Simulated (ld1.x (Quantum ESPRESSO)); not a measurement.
# Eu: pseudopotential generation

- system: europium (Eu, Z = 63), core [Kr] 4d10, reference valence 4f7 5s2 5p6 5d0 6s2 6p0, valence charge 17.
- method: PAW potential, PBE, scalar-relativistic, made with ld1.x (Quantum ESPRESSO) 7.5

### The input
```
 &input
   title='Eu', zed=63., rel=1, dft='PBE', iswitch=3,
   config='[Xe] 4f7 5d0 6s2 6p0',
   nld=4, rlderiv=4.60, eminld=-5.0, emaxld=5.0, deld=0.02
 /
 &inputp
   pseudotype=3, lpaw=.true., tm=.true., lloc=-2, rcloc=1.15,
   nlcc=.false.,
   which_augfun='GAUSS', rmatch_augfun=0.95,
   file_pseudopw='Eu.UPF', file_wfcaegen='ae.wfc', file_wfcncgen='nc.wfc', file_beta='beta', file_chi='chi', file_wfcusgen='us.wfc'
 /
8
5S  1  0   2.00   0.00  2.30  2.80  0.0
6S  2  0   2.00   0.00  2.30  2.80  0.0
5P  2  1   6.00   0.00  2.95  3.60  0.0
6P  3  1   0.00   0.00  2.95  3.60  0.0
5D  3  2   0.00   0.00  3.15  4.25  0.0
5D  3  2   0.00   0.45  3.15  4.25  0.0
4F  4  3   7.00   0.00  1.30  1.40  0.0
4F  4  3   0.00   0.25  1.30  1.40  0.0
 &test
   configts(1)='4f7 5s2 5p6 5d0 6s2 6p0'
 /
```

### Input of the test run
```
 &input
   title='Eu', zed=63., rel=1, dft='PBE', iswitch=2,
   config='[Xe] 4f7 5d0 6s2 6p0'
 /
 &test
   file_pseudo='Eu.UPF', nconf=8,
   configts(1)='4f7 5s2 5p6 5d0 6s2 6p0',
   configts(2)='4f7 5s2 5p6 5d0 6s1 6p0',
   configts(3)='4f7 5s2 5p6 5d0 6s0 6p0',
   configts(4)='4f6 5s2 5p6 5d0 6s0 6p0',
   configts(5)='4f7 5s1 5p6 5d0 6s2 6p0',
   configts(6)='4f7 5s2 5p6 5d0 6s1.5 6p0',
   configts(7)='4f7 5s2 5p6 5d0.5 6s1.5 6p0',
   configts(8)='4f6 5s2 5p6 5d1 6s1 6p0'
 /
```

Hardware: 1 CPU thread, shared host.

Command:
```bash
ld1.x < Eu.in > Eu.out
```

### The program's output
```
     Program LD1 v.7.5
     --------------------------- All-electron run ----------------------------

     Eu
     scalar relativistic calculation

     atomic number is 63.00
     dft =PBE   lsd =0 sic =0 latt =0  beta=0.20 tr2=1.0E-14
     Exchange-correlation= PBE
                           (   1   4   3   4   0   0   0)
     mesh =1261 r(mesh) = 100.16965 a.u. xmin = -7.00 dx = 0.01250
     1 Ry =  13.60569312 eV, c = 137.03599908

     n l     nl                  e(Ry)          e(Ha)          e(eV)
     1 0     1S 1( 2.00)     -3555.2366     -1777.6183    -48371.4578
     2 0     2S 1( 2.00)      -583.8115      -291.9057     -7943.1601
     2 1     2P 1( 6.00)      -520.1192      -260.0596     -7076.5819
     3 0     3S 1( 2.00)      -128.4701       -64.2351     -1747.9252
     3 1     3P 1( 6.00)      -108.6520       -54.3260     -1478.2859
     4 0     4S 1( 2.00)       -25.5039       -12.7520      -346.9986
     4 1     4P 1( 6.00)       -18.9862        -9.4931      -258.3200
     3 2     3D 1(10.00)       -82.1721       -41.0860     -1118.0082
     5 0     5S 1( 2.00)        -3.2828        -1.6414       -44.6643
     5 1     5P 1( 6.00)        -1.7473        -0.8736       -23.7732
     4 2     4D 1(10.00)        -9.9095        -4.9548      -134.8257
     4 3     4F 1( 7.00)        -0.1997        -0.0998        -2.7164
     5 2     5D 1( 0.00)        -0.1144        -0.0572        -1.5568
     6 0     6S 1( 2.00)        -0.2663        -0.1331        -3.6227
     6 1     6P 1( 0.00)        -0.0879        -0.0440        -1.1962

     final scf error:  7.6E-16 reached in  30 iterations

     Etot =  -21688.134433 Ry,  -10844.067217 Ha, -295082.101508 eV

     Ekin =   23237.148930 Ry,   11618.574465 Ha,  316157.517392 eV
     Encl =  -52865.583343 Ry,  -26432.791672 Ha, -719272.903739 eV
     Eh   =    8424.299131 Ry,    4212.149565 Ha,  114618.428746 eV
     Exc  =    -483.999150 Ry,    -241.999575 Ha,   -6585.143907 eV

     normalization and overlap integrals

     s(1S/1S) =  1.000000  <r> =   0.0223  <r2> =    0.0007  r(max) =   0.0142
     s(2S/2S) =  1.000000  <r> =   0.0951  <r2> =    0.0107  r(max) =   0.0806
     s(2P/2P) =  1.000000  <r> =   0.0839  <r2> =    0.0086  r(max) =   0.0652
     s(3S/3S) =  1.000000  <r> =   0.2495  <r2> =    0.0711  r(max) =   0.2275
     s(3P/3P) =  1.000000  <r> =   0.2480  <r2> =    0.0713  r(max) =   0.2247
     s(4S/4S) =  1.000000  <r> =   0.5660  <r2> =    0.3615  r(max) =   0.5256
     s(4P/4P) =  1.000000  <r> =   0.5994  <r2> =    0.4086  r(max) =   0.5526
     s(3D/3D) =  1.000000  <r> =   0.2259  <r2> =    0.0600  r(max) =   0.1839
     s(5S/5S) =  1.000000  <r> =   1.3808  <r2> =    2.1470  r(max) =   1.2298
     s(5P/5P) =  1.000000  <r> =   1.6302  <r2> =    3.0277  r(max) =   1.4111
     s(4D/4D) =  1.000000  <r> =   0.6541  <r2> =    0.4967  r(max) =   0.5737
     s(4F/4F) =  1.000000  <r> =   0.9778  <r2> =    1.3493  r(max) =   0.5956
     s(5D/5D) =  1.000000  <r> =   3.3753  <r2> =   14.4915  r(max) =   2.1584
     s(6S/6S) =  1.000000  <r> =   4.2666  <r2> =   20.7166  r(max) =   3.6034
     s(6P/6P) =  1.000000  <r> =   6.0331  <r2> =   41.9713  r(max) =   4.9252

     ------------------------ End of All-electron run ------------------------

     --------------------- Generating PAW atomic setup --------------------

      Generating local potential from pseudized AE potential:
      Matching radius rcloc =   1.1500
      Enforcing V''(0)=0 (lloc=-2)

      Local pseudo, rcloc= 1.141 Estimated cut-off energy=    24.33 Ry

      Computing core charge for PAW:

       r > 0.87 : true rho core
       r < 0.87 : rho core = a sin(br)/r    a=  34.84  b=   3.07

      Integrated core pseudo-charge :  13.00
      Wfc-us  5S rcutus= 2.806  Estimated cut-off energy=     7.40 Ry
      Wfc-us  6S rcutus= 2.806  Estimated cut-off energy=    15.07 Ry
      Wfc-us  5P rcutus= 3.603  Estimated cut-off energy=     6.93 Ry
      Wfc-us  6P rcutus= 3.603  Estimated cut-off energy=     5.35 Ry
      Wfc-us  5D rcutus= 4.292  Estimated cut-off energy=     6.27 Ry
      Wfc-us  5D rcutus= 4.292  Estimated cut-off energy=    11.71 Ry
      Wfc-us  4F rcutus= 1.394  Estimated cut-off energy=    81.50 Ry
      Wfc-us  4F rcutus= 1.394  Estimated cut-off energy=    86.88 Ry

     Required augmentation: GAUSS   radius:    0.950000
     Message from routine us2paw:
     GAUSS augmentation functions are ususally harder than BESSEL; use BESSEL instead unless you have discontinuity in local potential

     Estimated PAW energy = -641.978198 Ryd

     The PAW screened D coefficients
     3.40548     5.95444     0.00000     0.00000     0.00000     0.00000
     0.00000     0.00000
     5.95444     6.18985     0.00000     0.00000     0.00000     0.00000
     0.00000     0.00000
     0.00000     0.00000    -1.16200    -0.18735     0.00000     0.00000
     0.00000     0.00000
     0.00000     0.00000    -0.18735     0.05143     0.00000     0.00000
     0.00000     0.00000
     0.00000     0.00000     0.00000     0.00000    -0.08479     0.15495
     0.00000     0.00000
     0.00000     0.00000     0.00000     0.00000     0.15495     0.01442
     0.00000     0.00000
     0.00000     0.00000     0.00000     0.00000     0.00000     0.00000
    -1.94156    -1.02442
     0.00000     0.00000     0.00000     0.00000     0.00000     0.00000
    -1.02442    -0.53410

     The PAW descreened D coefficients (US)
    12.86877    -6.64680     0.00000     0.00000     0.00000     0.00000
     0.00000     0.00000
    -6.64680    -8.19877     0.00000     0.00000     0.00000     0.00000
     0.00000     0.00000
     0.00000     0.00000    28.47977     6.02632     0.00000     0.00000
     0.00000     0.00000
     0.00000     0.00000     6.02632     0.41565     0.00000     0.00000
     0.00000     0.00000
     0.00000     0.00000     0.00000     0.00000    13.59839    -2.17806
     0.00000     0.00000
     0.00000     0.00000     0.00000     0.00000    -2.17806   -19.73108
     0.00000     0.00000
     0.00000     0.00000     0.00000     0.00000     0.00000     0.00000
    17.03130     9.91276
     0.00000     0.00000     0.00000     0.00000     0.00000     0.00000
     9.91276     5.78908

     ------------------- End of pseudopotential generation -------------------

     --------------------------- All-electron run ----------------------------

     Eu
     scalar relativistic calculation

     atomic number is 63.00
     dft = SLA  PW   PBX  PBC   lsd =0 sic =0 latt =0  beta=0.20 tr2=1.0E-14
     Exchange-correlation=  SLA  PW   PBX  PBC
                           (   1   4   3   4   0   0   0)
     mesh =1261 r(mesh) = 100.16965 a.u. xmin = -7.00 dx = 0.01250
     1 Ry =  13.60569312 eV, c = 137.03599908

     n l     nl                  e(Ry)          e(Ha)          e(eV)
     1 0     1S 1( 2.00)     -3555.2366     -1777.6183    -48371.4578
     2 0     2S 1( 2.00)      -583.8115      -291.9057     -7943.1601
     2 1     2P 1( 6.00)      -520.1192      -260.0596     -7076.5819
     3 0     3S 1( 2.00)      -128.4701       -64.2351     -1747.9252
     3 1     3P 1( 6.00)      -108.6520       -54.3260     -1478.2859
     4 0     4S 1( 2.00)       -25.5039       -12.7520      -346.9986
     4 1     4P 1( 6.00)       -18.9862        -9.4931      -258.3200
     3 2     3D 1(10.00)       -82.1721       -41.0860     -1118.0082
     5 0     5S 1( 2.00)        -3.2828        -1.6414       -44.6643
     5 1     5P 1( 6.00)        -1.7473        -0.8736       -23.7732
     4 2     4D 1(10.00)        -9.9095        -4.9548      -134.8257
     4 3     4F 1( 7.00)        -0.1997        -0.0998        -2.7164
     5 2     5D 1( 0.00)        -0.1144        -0.0572        -1.5568
     6 0     6S 1( 2.00)        -0.2663        -0.1331        -3.6227
     6 1     6P 1( 0.00)        -0.0879        -0.0440        -1.1962

     final scf error:  7.6E-16 reached in  30 iterations

     Etot =  -21688.134433 Ry,  -10844.067217 Ha, -295082.101508 eV

     Ekin =   23237.148930 Ry,   11618.574465 Ha,  316157.517392 eV
     Encl =  -52865.583343 Ry,  -26432.791672 Ha, -719272.903739 eV
     Eh   =    8424.299131 Ry,    4212.149565 Ha,  114618.428746 eV
     Exc  =    -483.999150 Ry,    -241.999575 Ha,   -6585.143907 eV

     normalization and overlap integrals

     s(1S/1S) =  1.000000  <r> =   0.0223  <r2> =    0.0007  r(max) =   0.0142
     s(2S/2S) =  1.000000  <r> =   0.0951  <r2> =    0.0107  r(max) =   0.0806
     s(2P/2P) =  1.000000  <r> =   0.0839  <r2> =    0.0086  r(max) =   0.0652
     s(3S/3S) =  1.000000  <r> =   0.2495  <r2> =    0.0711  r(max) =   0.2275
     s(3P/3P) =  1.000000  <r> =   0.2480  <r2> =    0.0713  r(max) =   0.2247
     s(4S/4S) =  1.000000  <r> =   0.5660  <r2> =    0.3615  r(max) =   0.5256
     s(4P/4P) =  1.000000  <r> =   0.5994  <r2> =    0.4086  r(max) =   0.5526
     s(3D/3D) =  1.000000  <r> =   0.2259  <r2> =    0.0600  r(max) =   0.1839
     s(5S/5S) =  1.000000  <r> =   1.3808  <r2> =    2.1470  r(max) =   1.2298
     s(5P/5P) =  1.000000  <r> =   1.6302  <r2> =    3.0277  r(max) =   1.4111
     s(4D/4D) =  1.000000  <r> =   0.6541  <r2> =    0.4967  r(max) =   0.5737
     s(4F/4F) =  1.000000  <r> =   0.9778  <r2> =    1.3493  r(max) =   0.5956
     s(5D/5D) =  1.000000  <r> =   3.3753  <r2> =   14.4915  r(max) =   2.1584
     s(6S/6S) =  1.000000  <r> =   4.2666  <r2> =   20.7166  r(max) =   3.6034
     s(6P/6P) =  1.000000  <r> =   6.0331  <r2> =   41.9713  r(max) =   4.9252

     ------------------------ End of All-electron run ------------------------

     Computing logarithmic derivative in   4.59806

       Warning: n=3, l=1 expected 1 nodes, found 0
       Setting wfc to zero for this iteration
       (This warning will only be printed once per wavefunction)

       Zero norm: self consistency problem; state:  6 (l=  1, j=0.0)
     Computing logarithmic derivative in   4.59806
     Computing the partial wave expansion
     R is outside the sphere for l=    0 j= 0.00
     R is outside the sphere for l=    0 j= 0.00
     R is outside the sphere for l=    1 j= 0.00
     R is outside the sphere for l=    1 j= 0.00
     R is outside the sphere for l=    2 j= 0.00
     R is outside the sphere for l=    2 j= 0.00
     R is outside the sphere for l=    3 j= 0.00
     R is outside the sphere for l=    3 j= 0.00

     ---------------------- Testing the pseudopotential ----------------------

     Eu
     scalar relativistic calculation

     atomic number is 63.00   valence charge is 17.00
     dft = SLA  PW   PBX  PBC   lsd =0 sic =0 latt =0  beta=0.20 tr2=1.0E-14
     mesh =1261 r(mesh) = 100.16965 xmin = -7.00 dx = 0.01250

     n l     nl             e AE (Ry)        e PS (Ry)    De AE-PS (Ry)
     4 3     4F   1( 7.00)       -0.19965       -0.19981        0.00016
     1 0     5S   1( 2.00)       -3.28277       -3.28288        0.00011
     2 1     5P   1( 6.00)       -1.74730       -1.74737        0.00007
     3 2     5D   1( 0.00)       -0.11443       -0.11445        0.00003
     2 0     6S   1( 2.00)       -0.26626       -0.26630        0.00004
     3 1     6P   1( 0.00)       -0.08792       -0.08792        0.00000

     eps = 9.9E-15  iter = 14

     Etot =  -21688.134433 Ry,  -10844.067217 Ha, -295082.101508 eV
     Etotps =  -641.978195 Ry,    -320.989098 Ha,   -8734.558319 eV

     Ekin =     369.539161 Ry,     184.769580 Ha,    5027.836417 eV
     Encl =    -704.752288 Ry,    -352.376144 Ha,   -9588.643355 eV
     Ehrt =     177.233696 Ry,      88.616848 Ha,    2411.387280 eV
     Ecxc =    -483.998764 Ry,    -241.999382 Ha,   -6585.138661 eV

     ---------------------- End of pseudopotential test ----------------------
```

### Output of the test run (extracts)
```
     ---------------------- Testing the pseudopotential ----------------------

     Eu
     scalar relativistic calculation

     atomic number is 63.00   valence charge is 17.00
     dft =SLA  PW   PBX  PBC   lsd =0 sic =0 latt =0  beta=0.20 tr2=1.0E-14
     mesh =1261 r(mesh) = 100.16965 xmin = -7.00 dx = 0.01250

     n l     nl             e AE (Ry)        e PS (Ry)    De AE-PS (Ry)
     4 3     4F   1( 7.00)       -0.19965       -0.19981        0.00016
     1 0     5S   1( 2.00)       -3.28277       -3.28288        0.00011
     2 1     5P   1( 6.00)       -1.74730       -1.74737        0.00007
     3 2     5D   1( 0.00)       -0.11443       -0.11445        0.00003
     2 0     6S   1( 2.00)       -0.26626       -0.26630        0.00004
     3 1     6P   1( 0.00)       -0.08792       -0.08792        0.00000

     eps = 9.9E-15  iter = 14

     Etot =  -21688.134426 Ry,  -10844.067213 Ha, -295082.101416 eV
     Etotps =  -641.978195 Ry,    -320.989098 Ha,   -8734.558319 eV

     Ekin =     369.539161 Ry,     184.769580 Ha,    5027.836417 eV
     Encl =    -704.752288 Ry,    -352.376144 Ha,   -9588.643355 eV
     Ehrt =     177.233696 Ry,      88.616848 Ha,    2411.387280 eV
     Ecxc =    -483.998764 Ry,    -241.999382 Ha,   -6585.138661 eV

     ---------------------- End of pseudopotential test ----------------------
```

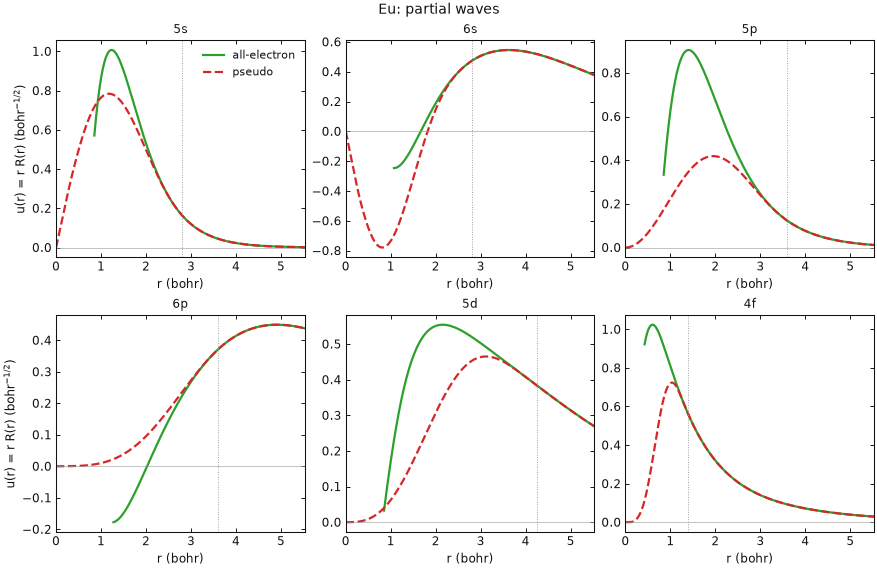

*Pseudo-waves (dashed) against the all-electron radial functions (solid). Dotted lines mark the matching radii. The innermost oscillations of some all-electron curves aren't drawn.*

Pseudo-waves: 5s has no node; 6s has a node at about 1.8 bohr; 5p has no node; 6p has no node; 5d has no node; 4f has no node. A node in 6s is allowed, since a lower shell of the same l is also in the valence. 6p has no node although a lower shell of the same l is in the valence; a PAW or ultrasoft set allows that, since orthogonality runs through the overlap operator, but ld1.x picks states by counting nodes and can then end on another state. The s and d channels couldn't be tested for ghost states or cutoffs, since the overlap operator isn't positive definite there.

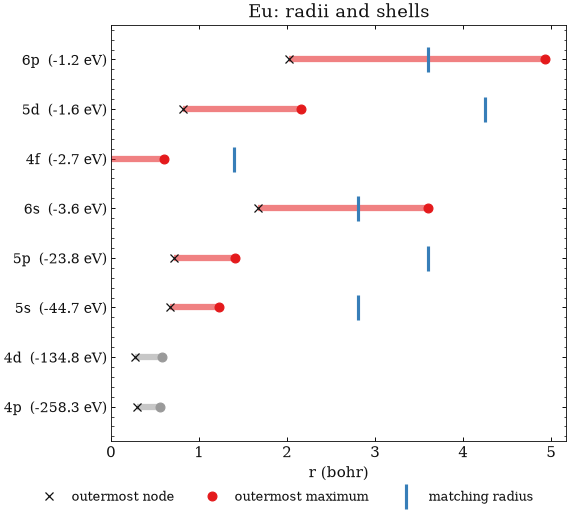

*Outer shells of the all-electron reference atom: each bar runs from the outermost node (or the nucleus) to the outermost maximum of u(r); the tick is the radius chosen for the pseudo-wave. Shells without a tick have no pseudo-wave of their own. Levels, nodes and maxima are from ld1.x, scalar-relativistic.*

- Radii against the shells: 5s: 2.80 bohr, outside the maximum; 5p: 3.60 bohr, outside the maximum; 6s: 2.80 bohr, between node and maximum; 4f: 1.40 bohr, outside the maximum; 5d: 4.25 bohr, outside the maximum; 6p: 3.60 bohr, between node and maximum.

### Results in brief

- outcome: generated, but the overlap operator is not positive, so unusable; ld1.x warns of wrong node counts
- configuration tests: test run stopped at test 1 of 7 (negative rho)
- lowest eigenvalue of the overlap operator S in a Bessel basis (separate test): -7.3 (d channel); it is negative, so in a basis up to 400 Ry S is not positive definite
- clearest signs, in the scattering phases, of states that the all-electron atom lacks: p near 2.0 Ry
- range over which the phases arctan(r u′/u) at the test radius agree within 0.05 rad (a looser test near the poles than one of phase shifts): s: up to about 0.7 Ry; p: up to about 1.1 Ry; d: not judged, since its reference level lies on a steep step; f: over the whole range computed
- wall time: 1.9 s

### Notes

The Bessel test looks below the valence levels only. The scattering phases show a p state near 2.0 Ry, 2.1 Ry above the channel's reference energy, that the all-electron atom lacks; it spoils states at that energy. The s and d channels couldn't be tested for ghost states or cutoffs, since the overlap operator isn't positive definite there. ld1.x warns that it found 0 nodes in place of 1 for 6p. It picks states by counting nodes, so it can end on another state than the one meant. The reference test prints no difference at all for 6p, which can mean that ld1.x kept the all-electron value without solving for the state; the Bessel test puts 6p at −0.0879 Ry against −0.0879 Ry.
